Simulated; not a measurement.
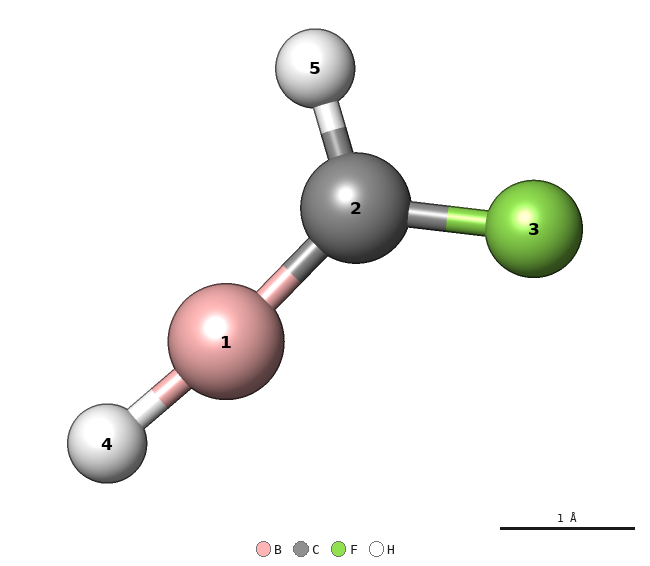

Numbered structure. Computed geometry: PBE0-D4/def2-TZVP optimisation. No frequency run is at hand to confirm it as a minimum.

Q: What is the geometry at B1?

A: B1 has 2 neighbours (C2 at 1.39, H4 at 1.17 Å); the arrangement is linear.

Q: How are the neighbours of atom 2 arranged?

A: C2 has 3 neighbours (B1 at 1.39, F3 at 1.35, H5 at 1.09 Å); the arrangement is trigonal planar.

Cost: the PBE0-D4/def2-TZVP run behind this (5 atoms in its input) took 9.5 s of wall time on 2 threads of Arm Neoverse V1. The host was shared, so the time is rough. The program was a development build.
